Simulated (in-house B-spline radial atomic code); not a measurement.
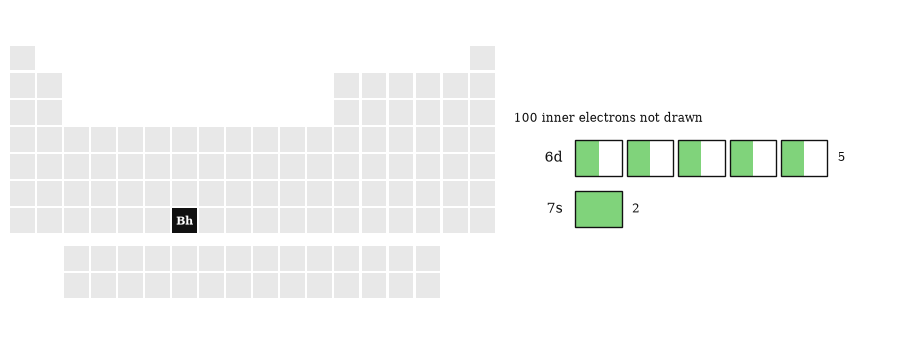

**Figure 1.** Left, the place of bohrium in the periodic table; right, the outer shells as the input fills them: a box for each of the 2l + 1 orbitals, shaded by the share of the shell that is filled, with the electron count at the right.

## Run report: Bh, RPA and GW calculation

- system: Bh, configuration [Rn] 5f14 6d5 7s2.
- method: RPA, second-order and SOSEX correlation energies and G0W0 (contour deformation) on a non-relativistic mean field, all electrons, B-spline basis (in-house B-spline radial atomic code)

## Outcome

| quantity | value |
| --- | --- |
| outcome | refused by the program |
| hardware | 1 CPU thread, shared host |

## Diagnosis

The program refused the input; the driver noted: an empty level lies below or at an occupied one.

## Input file
```
Z = 107
electrons = 107.0
configuration = [Rn] 5f14 6d5 7s2
hamiltonian = nr
method = lda,vwn
lmax = 9
spin_polarised = True
box_radius = 40.0
intervals = 60
```

The run was one of a batch that the task file lists, launched with:
```bash
python <driver script> task.json out
```

The program writes its results to a structured record and prints no log; tables and figures of this report are taken from that record.

Cost: the calculation behind this lasted 0.5 s of wall time on one thread (processor not recorded).
